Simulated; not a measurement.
# Ru(0001) with 2 layers of random Ru-Nb, 2x2: scattering by chemical disorder, part 2 of 2

How strongly does chemical disorder scatter in Ru(0001) with 2 layers of random Ru-Nb, 2x2?

unnamed code; plane-wave DFT, PBE, PAW files; ballistic transport by layer matching (Landauer), zero bias; PAW set soft_1.

So far. Step 2 (With 2 alloy layers): Over the solved energies the transmission per spin lies between 2.52 and 2.62, out of 5.48 channels of the lead on average (up to 6). The log calls the step of a lead's potential too much.

### Step 3. With 6 alloy layers

System of this step: Ru(0001) with 6 layers of random Ru-Nb, 2x2. The cell holds 64 atoms: 46 Ru and 18 Nb. Its edges and angles: a = 5.412 Å, b = 5.412 Å, c = 34.255 Å, α = 90.0°, β = 90.0°, γ = 120.0°. It derives from Ru. Regions: lead, 40 atoms (40 Ru); scattering region, 24 atoms (6 Ru and 18 Nb). The structure is stacked along c, and the current runs across the ab planes.

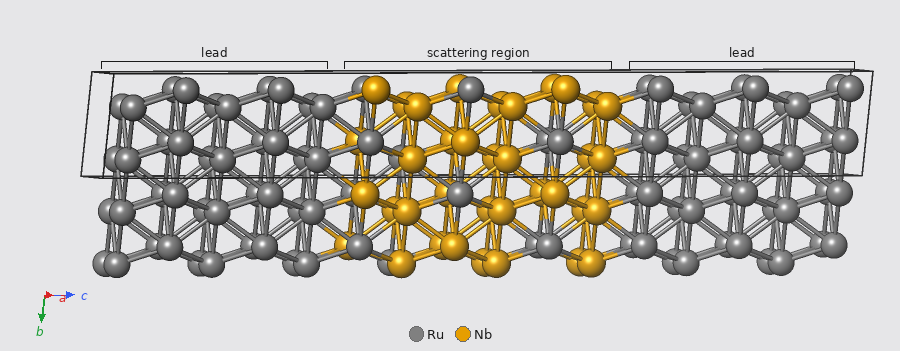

The cell of this step (ruthenium grey, niobium orange). 1×2×1 cells are drawn.

input.yaml

```yaml
crystal:
  lattice:
    - [5.4116, 0.0, 0.0]
    - [-2.7058, 4.6865830751, 0.0]
    - [0.0, 0.0, 34.2552]
  atoms:
    - { symbol: Ru, position: [0.1666666667, 0.3333333333, 0.03125] }
    - { symbol: Ru, position: [0.1666666667, 0.8333333333, 0.03125] }
    - { symbol: Ru, position: [0.6666666667, 0.3333333333, 0.03125] }
    - { symbol: Ru, position: [0.6666666667, 0.8333333333, 0.03125] }
    - { symbol: Ru, position: [0.3333333333, 0.1666666667, 0.09375] }
    - { symbol: Ru, position: [0.3333333333, 0.6666666667, 0.09375] }
    - { symbol: Ru, position: [0.8333333333, 0.1666666667, 0.09375] }
    - { symbol: Ru, position: [0.8333333333, 0.6666666667, 0.09375] }
    - { symbol: Ru, position: [0.1666666667, 0.3333333333, 0.15625] }
    - { symbol: Ru, position: [0.1666666667, 0.8333333333, 0.15625] }
    - { symbol: Ru, position: [0.6666666667, 0.3333333333, 0.15625] }
    - { symbol: Ru, position: [0.6666666667, 0.8333333333, 0.15625] }
    - { symbol: Ru, position: [0.3333333333, 0.1666666667, 0.21875] }
    - { symbol: Ru, position: [0.3333333333, 0.6666666667, 0.21875] }
    - { symbol: Ru, position: [0.8333333333, 0.1666666667, 0.21875] }
    - { symbol: Ru, position: [0.8333333333, 0.6666666667, 0.21875] }
    - { symbol: Ru, position: [0.1666666667, 0.3333333333, 0.28125] }
    - { symbol: Ru, position: [0.1666666667, 0.8333333333, 0.28125] }
    - { symbol: Ru, position: [0.6666666667, 0.3333333333, 0.28125] }
    - { symbol: Ru, position: [0.6666666667, 0.8333333333, 0.28125] }
    - { symbol: Ru, position: [0.3333333333, 0.1666666667, 0.34375] }
    - { symbol: Nb, position: [0.3333333333, 0.6666666667, 0.34375] }
    - { symbol: Nb, position: [0.8333333333, 0.1666666667, 0.34375] }
    - { symbol: Ru, position: [0.8333333333, 0.6666666667, 0.34375] }
    - { symbol: Nb, position: [0.1666666667, 0.3333333333, 0.40625] }
    - { symbol: Ru, position: [0.1666666667, 0.8333333333, 0.40625] }
    - { symbol: Nb, position: [0.6666666667, 0.3333333333, 0.40625] }
    - { symbol: Nb, position: [0.6666666667, 0.8333333333, 0.40625] }
    - { symbol: Nb, position: [0.3333333333, 0.1666666667, 0.46875] }
    - { symbol: Nb, position: [0.3333333333, 0.6666666667, 0.46875] }
    - { symbol: Ru, position: [0.8333333333, 0.1666666667, 0.46875] }
    - { symbol: Nb, position: [0.8333333333, 0.6666666667, 0.46875] }
    - { symbol: Nb, position: [0.1666666667, 0.3333333333, 0.53125] }
    - { symbol: Nb, position: [0.1666666667, 0.8333333333, 0.53125] }
    - { symbol: Nb, position: [0.6666666667, 0.3333333333, 0.53125] }
    - { symbol: Nb, position: [0.6666666667, 0.8333333333, 0.53125] }
    - { symbol: Nb, position: [0.3333333333, 0.1666666667, 0.59375] }
    - { symbol: Ru, position: [0.3333333333, 0.6666666667, 0.59375] }
    - { symbol: Nb, position: [0.8333333333, 0.1666666667, 0.59375] }
    - { symbol: Ru, position: [0.8333333333, 0.6666666667, 0.59375] }
    - { symbol: Nb, position: [0.1666666667, 0.3333333333, 0.65625] }
    - { symbol: Nb, position: [0.1666666667, 0.8333333333, 0.65625] }
    - { symbol: Nb, position: [0.6666666667, 0.3333333333, 0.65625] }
    - { symbol: Nb, position: [0.6666666667, 0.8333333333, 0.65625] }
    - { symbol: Ru, position: [0.3333333333, 0.1666666667, 0.71875] }
    - { symbol: Ru, position: [0.3333333333, 0.6666666667, 0.71875] }
    - { symbol: Ru, position: [0.8333333333, 0.1666666667, 0.71875] }
    - { symbol: Ru, position: [0.8333333333, 0.6666666667, 0.71875] }
    - { symbol: Ru, position: [0.1666666667, 0.3333333333, 0.78125] }
    - { symbol: Ru, position: [0.1666666667, 0.8333333333, 0.78125] }
    - { symbol: Ru, position: [0.6666666667, 0.3333333333, 0.78125] }
    - { symbol: Ru, position: [0.6666666667, 0.8333333333, 0.78125] }
    - { symbol: Ru, position: [0.3333333333, 0.1666666667, 0.84375] }
    - { symbol: Ru, position: [0.3333333333, 0.6666666667, 0.84375] }
    - { symbol: Ru, position: [0.8333333333, 0.1666666667, 0.84375] }
    - { symbol: Ru, position: [0.8333333333, 0.6666666667, 0.84375] }
    - { symbol: Ru, position: [0.1666666667, 0.3333333333, 0.90625] }
    - { symbol: Ru, position: [0.1666666667, 0.8333333333, 0.90625] }
    - { symbol: Ru, position: [0.6666666667, 0.3333333333, 0.90625] }
    - { symbol: Ru, position: [0.6666666667, 0.8333333333, 0.90625] }
    - { symbol: Ru, position: [0.3333333333, 0.1666666667, 0.96875] }
    - { symbol: Ru, position: [0.3333333333, 0.6666666667, 0.96875] }
    - { symbol: Ru, position: [0.8333333333, 0.1666666667, 0.96875] }
    - { symbol: Ru, position: [0.8333333333, 0.6666666667, 0.96875] }
kpoints:
  mp_grid: { grid: [5, 5, 1] }
hamiltonian:
  xc: pbe
  pseudopotentials: { kind: paw, paw: { folder: soft_1 } }
scf:
  occupations: { method: fermi_dirac, width: 0.1 }
output:
  transmission:
    leads: [[0, 8]]
    kmesh: [10, 10]
    e_range: [-0.05, 0.05]
    de: 0.05
  write_potential: true
  write_density: true
  volumetric_format: npy
```

The run is started by

```
$ dft run input.yaml --threads 8 --pin off --max-ram 15360MiB --backend cpu --events-out ev --progress --plain --runs-dir out
```

Numbers of over 12 decimals in the logs are rounded to 6 here.

The log of the run:

```text
[...]
Crystal: 64 atoms, lattice volume = 868.777 Å³
Basis set: ecut = 420 eV, 16909 PW (Γ)
Bands: 582, of which v1, the nominal top of the filled ones, is band 485 counted from 1 (484 counted from 0)
Symmetry: 1 space group operations
[...]
k-points: 13 of 25 (time reversal used)
[...]
SCF iter   1: F=—  HF=-352523.271269 eV  |F-HF|=—  |Δ(HF+E_count)|=         —  Δρ=2.44e-1  dr2=2.43e4  ethr=3.10e-3  ⟨swp⟩=5.2  Hψ=25473  notcnv=0
[...]
SCF iter  12: F=-352344.854342 eV  HF=-352344.854342 eV  |F-HF|=3.43e-9  |Δ(HF+E_count)|=  9.31e-10  Δρ=2.17e-7  dr2=3.59e-9  ethr=1.89e-12  ⟨swp⟩=1.0  Hψ=19277  notcnv=0
SCF 1 converged in 12 iterations: F = -352344.854342 eV  dr2 = 3.59e-9
[...]
transmission: 324 of 3224 steps passed
transmission: 648 of 3224 steps passed
[...]
transmission: 3224 of 3224 steps passed
SCF converged after 12 iterations
Free energy (F): -352344.854342 eV
[...]
Internal energy: -352342.726836 eV  (E = F + TS)
E sigma→0 (E₀):  -352343.790589 eV
Entropy (-TS):   -2.127506 eV (-33.242 meV/atom)
Fermi energy:    23.745955 eV
[...]
--- Band table (eV; the first three rows and the last of 13) ---
  k-point 0: bands = [... 481 lower, 24.4255, 24.4375, 24.4606, 24.4681, 24.4994, 24.5715, 24.6795, 24.6994, ... 93 higher]
  k-point 1: bands = [... 481 lower, 24.0155, 24.0405, 24.0499, 24.1153, 24.1397, 24.1661, 24.1987, 24.2694, ... 93 higher]
  k-point 2: bands = [... 481 lower, 23.4829, 23.5106, 23.5253, 23.5536, 23.5904, 23.6321, 23.6553, 23.6825, ... 93 higher]
  k-point 12: bands = [... 481 lower, 23.6261, 23.6488, 23.6642, 23.6835, 23.7077, 23.7673, 23.7929, 23.8014, ... 93 higher]
--- Transmission ---
  basis      : 223 plane waves across, 62 finite elements along
  points     : 52, standing for a mesh of 10 x 10
[...]
channels       : 5.280000e0 a spin
[...]
junction   : crystal 0 to crystal 0, 0.70 to 30.67 Å
    transmission   : 1.740534e0 a spin
[...]
```

Wall time 4.1 min (8 threads of INTEL XEON PLATINUM 8581C at 2.30GHz (Emerald Rapids), shared host); peak memory 8.8 GiB; 30 min of CPU time.

Numbers from this step:

* free energy: -352344.8543 eV
* energy at zero smearing: -352343.7906 eV
* Fermi energy: 23.75 eV
* transmission per spin nearest the Fermi level: 1.741
* step of the lead's potential: 29.3 meV

Per spin. Transmission, zone mean against energy, zero at the Fermi level:

```csv
energy (eV),"transmission, zone mean"
-0.0500,1.80
0.0000,1.74
0.0500,1.81
```

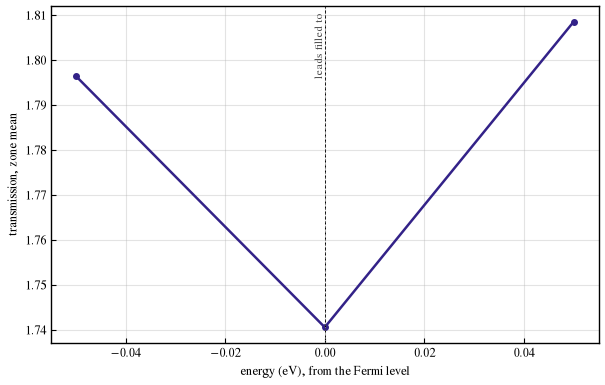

Transmission, zone mean against energy.

Over the solved energies the transmission per spin lies between 1.74 and 1.81, out of 5.46 channels of the lead on average (up to 5.94). The log calls the step of a lead's potential too much.

### Step 4. With 10 alloy layers

System of this step: Ru(0001) with 10 layers of random Ru-Nb, 2x2. The cell holds 80 atoms: 50 Ru and 30 Nb. Cell: a = 5.412 Å, b = 5.412 Å, c = 42.819 Å, α = 90.0°, β = 90.0°, γ = 120.0°. It derives from Ru. Regions: lead, 40 atoms (40 Ru); scattering region, 40 atoms (30 Nb and 10 Ru). The structure is stacked along c, and the current runs across the ab planes.

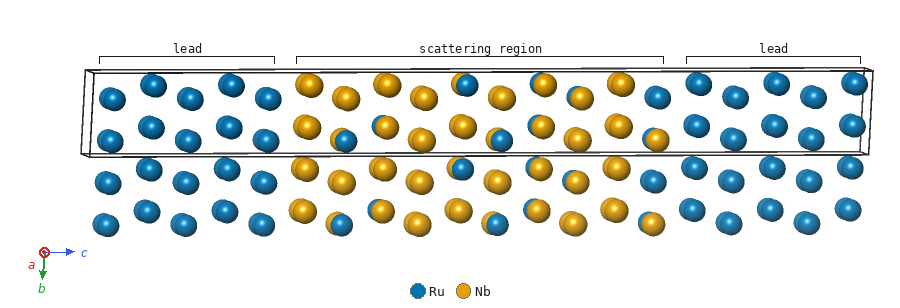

The cell of this step (ruthenium blue, niobium orange). 1×2×1 cells are drawn.

input.yaml

```yaml
crystal:
  lattice:
    - [5.4116, 0.0, 0.0]
    - [-2.7058, 4.6865830751, 0.0]
    - [0.0, 0.0, 42.819]
  atoms:
    - { symbol: Ru, position: [0.1666666667, 0.3333333333, 0.025] }
    - { symbol: Ru, position: [0.1666666667, 0.8333333333, 0.025] }
    - { symbol: Ru, position: [0.6666666667, 0.3333333333, 0.025] }
    - { symbol: Ru, position: [0.6666666667, 0.8333333333, 0.025] }
    - { symbol: Ru, position: [0.3333333333, 0.1666666667, 0.075] }
    - { symbol: Ru, position: [0.3333333333, 0.6666666667, 0.075] }
    - { symbol: Ru, position: [0.8333333333, 0.1666666667, 0.075] }
    - { symbol: Ru, position: [0.8333333333, 0.6666666667, 0.075] }
    - { symbol: Ru, position: [0.1666666667, 0.3333333333, 0.125] }
    - { symbol: Ru, position: [0.1666666667, 0.8333333333, 0.125] }
    - { symbol: Ru, position: [0.6666666667, 0.3333333333, 0.125] }
    - { symbol: Ru, position: [0.6666666667, 0.8333333333, 0.125] }
    - { symbol: Ru, position: [0.3333333333, 0.1666666667, 0.175] }
    - { symbol: Ru, position: [0.3333333333, 0.6666666667, 0.175] }
    - { symbol: Ru, position: [0.8333333333, 0.1666666667, 0.175] }
    - { symbol: Ru, position: [0.8333333333, 0.6666666667, 0.175] }
    - { symbol: Ru, position: [0.1666666667, 0.3333333333, 0.225] }
    - { symbol: Ru, position: [0.1666666667, 0.8333333333, 0.225] }
    - { symbol: Ru, position: [0.6666666667, 0.3333333333, 0.225] }
    - { symbol: Ru, position: [0.6666666667, 0.8333333333, 0.225] }
    - { symbol: Nb, position: [0.3333333333, 0.1666666667, 0.275] }
    - { symbol: Nb, position: [0.3333333333, 0.6666666667, 0.275] }
    - { symbol: Nb, position: [0.8333333333, 0.1666666667, 0.275] }
    - { symbol: Nb, position: [0.8333333333, 0.6666666667, 0.275] }
    - { symbol: Nb, position: [0.1666666667, 0.3333333333, 0.325] }
    - { symbol: Nb, position: [0.1666666667, 0.8333333333, 0.325] }
    - { symbol: Nb, position: [0.6666666667, 0.3333333333, 0.325] }
    - { symbol: Ru, position: [0.6666666667, 0.8333333333, 0.325] }
    - { symbol: Nb, position: [0.3333333333, 0.1666666667, 0.375] }
    - { symbol: Ru, position: [0.3333333333, 0.6666666667, 0.375] }
    - { symbol: Nb, position: [0.8333333333, 0.1666666667, 0.375] }
    - { symbol: Nb, position: [0.8333333333, 0.6666666667, 0.375] }
    - { symbol: Nb, position: [0.1666666667, 0.3333333333, 0.425] }
    - { symbol: Nb, position: [0.1666666667, 0.8333333333, 0.425] }
    - { symbol: Nb, position: [0.6666666667, 0.3333333333, 0.425] }
    - { symbol: Nb, position: [0.6666666667, 0.8333333333, 0.425] }
    - { symbol: Nb, position: [0.3333333333, 0.1666666667, 0.475] }
    - { symbol: Nb, position: [0.3333333333, 0.6666666667, 0.475] }
    - { symbol: Ru, position: [0.8333333333, 0.1666666667, 0.475] }
    - { symbol: Nb, position: [0.8333333333, 0.6666666667, 0.475] }
    - { symbol: Nb, position: [0.1666666667, 0.3333333333, 0.525] }
    - { symbol: Nb, position: [0.1666666667, 0.8333333333, 0.525] }
    - { symbol: Nb, position: [0.6666666667, 0.3333333333, 0.525] }
    - { symbol: Ru, position: [0.6666666667, 0.8333333333, 0.525] }
    - { symbol: Ru, position: [0.3333333333, 0.1666666667, 0.575] }
    - { symbol: Ru, position: [0.3333333333, 0.6666666667, 0.575] }
    - { symbol: Nb, position: [0.8333333333, 0.1666666667, 0.575] }
    - { symbol: Nb, position: [0.8333333333, 0.6666666667, 0.575] }
    - { symbol: Ru, position: [0.1666666667, 0.3333333333, 0.625] }
    - { symbol: Nb, position: [0.1666666667, 0.8333333333, 0.625] }
    - { symbol: Nb, position: [0.6666666667, 0.3333333333, 0.625] }
    - { symbol: Nb, position: [0.6666666667, 0.8333333333, 0.625] }
    - { symbol: Nb, position: [0.3333333333, 0.1666666667, 0.675] }
    - { symbol: Nb, position: [0.3333333333, 0.6666666667, 0.675] }
    - { symbol: Nb, position: [0.8333333333, 0.1666666667, 0.675] }
    - { symbol: Nb, position: [0.8333333333, 0.6666666667, 0.675] }
    - { symbol: Ru, position: [0.1666666667, 0.3333333333, 0.725] }
    - { symbol: Ru, position: [0.1666666667, 0.8333333333, 0.725] }
    - { symbol: Ru, position: [0.6666666667, 0.3333333333, 0.725] }
    - { symbol: Nb, position: [0.6666666667, 0.8333333333, 0.725] }
    - { symbol: Ru, position: [0.3333333333, 0.1666666667, 0.775] }
    - { symbol: Ru, position: [0.3333333333, 0.6666666667, 0.775] }
    - { symbol: Ru, position: [0.8333333333, 0.1666666667, 0.775] }
    - { symbol: Ru, position: [0.8333333333, 0.6666666667, 0.775] }
    - { symbol: Ru, position: [0.1666666667, 0.3333333333, 0.825] }
    - { symbol: Ru, position: [0.1666666667, 0.8333333333, 0.825] }
    - { symbol: Ru, position: [0.6666666667, 0.3333333333, 0.825] }
    - { symbol: Ru, position: [0.6666666667, 0.8333333333, 0.825] }
    - { symbol: Ru, position: [0.3333333333, 0.1666666667, 0.875] }
    - { symbol: Ru, position: [0.3333333333, 0.6666666667, 0.875] }
    - { symbol: Ru, position: [0.8333333333, 0.1666666667, 0.875] }
    - { symbol: Ru, position: [0.8333333333, 0.6666666667, 0.875] }
    - { symbol: Ru, position: [0.1666666667, 0.3333333333, 0.925] }
    - { symbol: Ru, position: [0.1666666667, 0.8333333333, 0.925] }
    - { symbol: Ru, position: [0.6666666667, 0.3333333333, 0.925] }
    - { symbol: Ru, position: [0.6666666667, 0.8333333333, 0.925] }
    - { symbol: Ru, position: [0.3333333333, 0.1666666667, 0.975] }
    - { symbol: Ru, position: [0.3333333333, 0.6666666667, 0.975] }
    - { symbol: Ru, position: [0.8333333333, 0.1666666667, 0.975] }
    - { symbol: Ru, position: [0.8333333333, 0.6666666667, 0.975] }
kpoints:
  mp_grid: { grid: [5, 5, 1] }
hamiltonian:
  xc: pbe
  pseudopotentials: { kind: paw, paw: { folder: soft_1 } }
scf:
  occupations: { method: fermi_dirac, width: 0.1 }
output:
  transmission:
    leads: [[0, 8]]
    kmesh: [10, 10]
    e_range: [-0.05, 0.05]
    de: 0.05
  write_potential: true
  write_density: true
  volumetric_format: npy
```

The log of the run:

```text
[...]
Crystal: 80 atoms, lattice volume = 1085.972 Å³
Basis set: ecut = 420 eV, 21185 PW (Γ)
Bands: 714, of which v1, the nominal top of the filled ones, is band 595 counted from 1 (594 counted from 0)
Symmetry: 1 space group operations
[...]
k-points: 13 of 25 (time reversal used)
[...]
SCF iter   1: F=—  HF=-430725.900614 eV  |F-HF|=—  |Δ(HF+E_count)|=         —  Δρ=2.69e-1  dr2=5.26e4  ethr=3.10e-3  ⟨swp⟩=5.0  Hψ=31319  notcnv=0  defer=27
[...]
SCF iter  12: F=-430472.658988 eV  HF=-430472.658988 eV  |F-HF|=4.83e-9  |Δ(HF+E_count)|=   3.26e-9  Δρ=3.38e-7  dr2=4.89e-9  ethr=4.43e-12  ⟨swp⟩=1.0  Hψ=22416  notcnv=0
SCF 1 converged in 12 iterations: F = -430472.658988 eV  dr2 = 4.89e-9
[...]
transmission: 414 of 4108 steps passed
transmission: 825 of 4108 steps passed
[...]
transmission: 4108 of 4108 steps passed
SCF converged after 12 iterations
Free energy (F): -430472.658988 eV
[...]
Internal energy: -430470.008636 eV  (E = F + TS)
E sigma→0 (E₀):  -430471.333812 eV
Entropy (-TS):   -2.650352 eV (-33.129 meV/atom)
Fermi energy:    23.902714 eV
[...]
--- Band table (eV; the first three rows and the last of 13) ---
  k-point 0: bands = [... 591 lower, 24.5870, 24.5918, 24.6328, 24.6630, 24.7108, 24.7386, 24.7790, 24.7980, ... 115 higher]
  k-point 1: bands = [... 591 lower, 24.1762, 24.1951, 24.2234, 24.2566, 24.2781, 24.3029, 24.3389, 24.3641, ... 115 higher]
  k-point 2: bands = [... 591 lower, 23.6748, 23.7111, 23.7354, 23.7732, 23.7844, 23.8024, 23.8297, 23.8349, ... 115 higher]
  k-point 12: bands = [... 591 lower, 23.8084, 23.8231, 23.8568, 23.8785, 23.8973, 23.9271, 23.9536, 23.9592, ... 115 higher]
--- Transmission ---
  basis      : 223 plane waves across, 79 finite elements along
  points     : 52, standing for a mesh of 10 x 10
[...]
channels       : 5.280000e0 a spin
[...]
junction   : crystal 0 to crystal 0, 0.70 to 39.24 Å
    transmission   : 1.485894e0 a spin
[...]
```

Run time: 7 min. Hardware: 8 threads; peak memory 8.1 GiB; 45 min of CPU time.

This step gave:

```
free energy                                   : -430472.6590 eV
energy at zero smearing                       : -430471.3338 eV
Fermi energy                                  : 23.90 eV
transmission per spin nearest the Fermi level : 1.486
step of the lead's potential                  : 11.1 meV
```

Per spin. Table of transmission, zone mean by energy, zero at the Fermi level:

```csv
energy (eV),"transmission, zone mean"
-0.0500,1.42
0.0000,1.49
0.0500,1.38
```

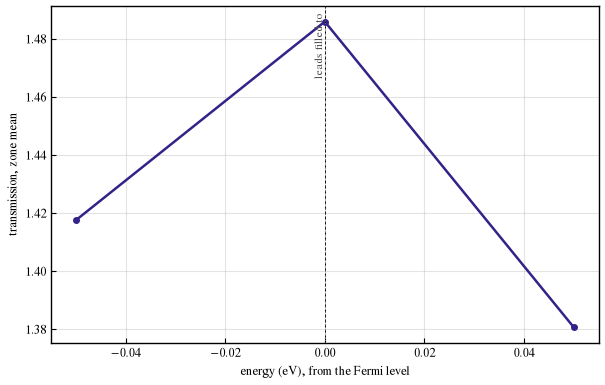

Transmission, zone mean against energy.

Over the solved energies the transmission per spin lies between 1.38 and 1.49, out of 5.48 channels of the lead on average (up to 6).

### Step 5. Resistance against length

This step: plane-wave DFT, PBE, PAW files; ballistic transport by layer matching (Landauer), zero bias; residual resistivity from the slope of the area resistance, atoms on the host's lattice; PAW set soft_1.

This step gave:

```yaml
resistivity: 59.07 µΩ cm
intercept: 0.4464 fΩ m²
scatter_about_the_fit: 0.02286 fΩ m²
```

Resistance, by row:

```csv
run,length (Å),T,channels N,RA (fΩ m²)
n2,4.282,2.556,5.48,0.6832
n6,12.85,1.782,5.46,1.238
n10,21.41,1.428,5.48,1.695
```

The area resistance by length of the alloy:

```csv
length of the alloy (Å),area resistance (fΩ m²)
4.28,0.683
12.85,1.24
21.41,1.69
```

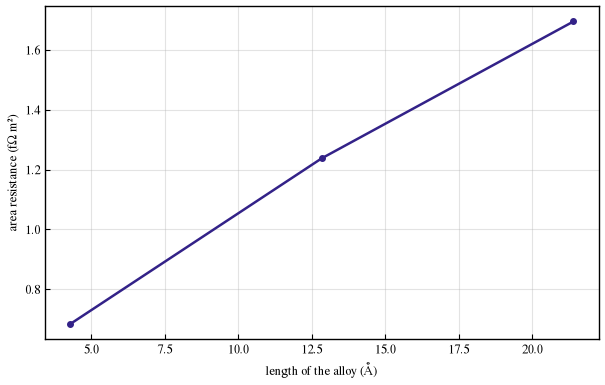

Area resistance against length of the alloy.

The area resistance goes from 0.68 to 1.7 fΩ m² between 4.3 and 21.4 Å, a slope of 59 µΩ cm.

By hand from the end points: (1.695 − 0.6832) fΩ m² / (21.41 − 4.28) Å = 59 µΩ cm, since 1 fΩ m² per Å is 1000 µΩ cm.

### Step 6. Summary of results

```yaml
resistivity_from_the_slope: 59.1 µΩ cm
area_resistance_over_4p28_a: 0.683 fΩ m²
area_resistance_over_12p8_a: 1.24 fΩ m²
area_resistance_over_21p4_a: 1.69 fΩ m²
```

The slope gives 59 µΩ cm. The points scatter by 0.023 fΩ m² about the line, with one random draw a length in a 2x2 cell, so the slope is a rough value. Read with a model of isotropic scattering on a spherical Fermi surface and the lead's 1.7×10¹⁵ S/m², this slope means a mean free path near 7.7 Å (a rough figure, since the alloy's own channel count differs); over these lengths the model's slope is within 3 % of its bulk resistivity. The atoms sit on the host's lattice, so scattering by size misfit is left out. With 75 % of Nb, whose own structure is another, this is a hypothetical phase. A lead's potential steps by up to 32 meV from period to period, which the log calls too much, so longer leads could move the result.

[Logs are printed without paths, hosts, clocks, repeated set-up lines and the standing remarks that a program may print on its own settings, such as how far it seeks lower states.]

[Hosts, paths, dates, database ids (printed as entryN), source tags and the programs' standing remarks are cut or masked in the printed files.]
